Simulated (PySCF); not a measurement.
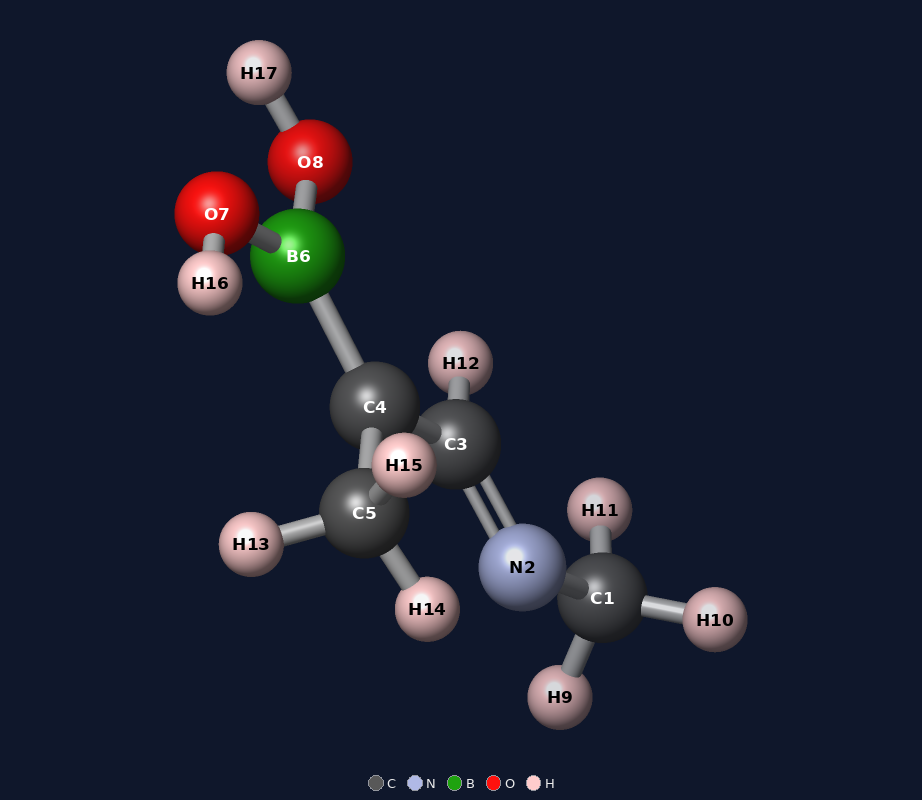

State: neutral, doublet. Computed geometry: GFN2-xTB optimisation. No frequency run is at hand to confirm it as a minimum. Level of theory: UKS B3LYP, pcH-1 on B C H N O, non-relativistic (PySCF 2.14.0).

Give the isotropic hyperfine couplings (Fermi-contact term alone) of C1, N2, C3, C4, C5, B6, O7, O8, H9, H10, H11, H12, H13, H14, H15, H16, H17.

| atom | isotope | a_iso (MHz) |
| --- | --- | --- |
| C1 | 13C | −18.7 |
| N2 | 14N | 17.9 |
| C3 | 13C | −43.9 |
| C4 | 13C | 49.3 |
| C5 | 13C | −20.8 |
| B6 | 11B | −21.6 |
| O7 | 17O | −1.8 |
| O8 | 17O | −1.5 |
| H9 | 1H | 67.1 |
| H10 | 1H | 68.1 |
| H11 | 1H | 0.1 |
| H12 | 1H | 8.5 |
| H13 | 1H | 71.7 |
| H14 | 1H | 1.7 |
| H15 | 1H | 66.8 |
| H16 | 1H | −1.7 |
| H17 | 1H | −3.4 |

The geometry is semi-empirical. Around B such bond lengths and angles can be off by a tenth of an ångström or more and by several degrees, and values that hang on the shape move with them.

The PySCF run behind this (17 atoms in its input) took 78 s of wall time on one thread of Arm Neoverse V2, with a peak memory of 1.1 GiB. The host was shared with other jobs.
